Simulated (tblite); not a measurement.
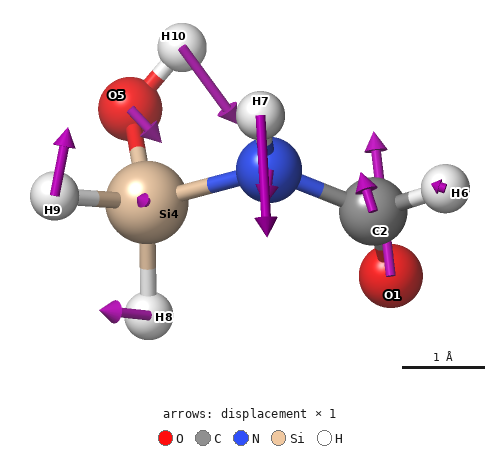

This is a relaxation of CH$_{5}$NO$_{2}$Si. The starting structure is drawn; purple arrows show the displacements, at their true length. The two geometries are superimposed by the best rigid fit.

A ball-and-stick model, seen at a tilt.

Method: GFN2-xTB geometry optimisation, gas phase (tblite 0.8.0). 

> What did the optimiser do to the structure, and how much energy did it gain?

After 122 geometry steps the energy has fallen by 16.6 kcal/mol. An O atom moves most after the best rigid fit: 1.80 Å. Largest moves by element: O 1.80 Å, H 1.50 Å, C 0.52 Å, N 0.44 Å, Si 0.18 Å. Near-neighbour distances that change, for instance: O–Si 1.703 → 1.602 Å, C–N 1.413 → 1.340 Å, H–N 1.052 → 1.006 Å, C–O 1.245 → 1.212 Å. Among the angles between lasting bonds that change: H–Si–H 106.3° → 115.1°, N–Si–H 111.5° → 105.5°, N–C–H 119.7° → 113.8°. Among other motions, groups turn about N–Si by about 90°. Cost: 0.79 s on 1 thread of Arm Neoverse N1, with other jobs on the host.
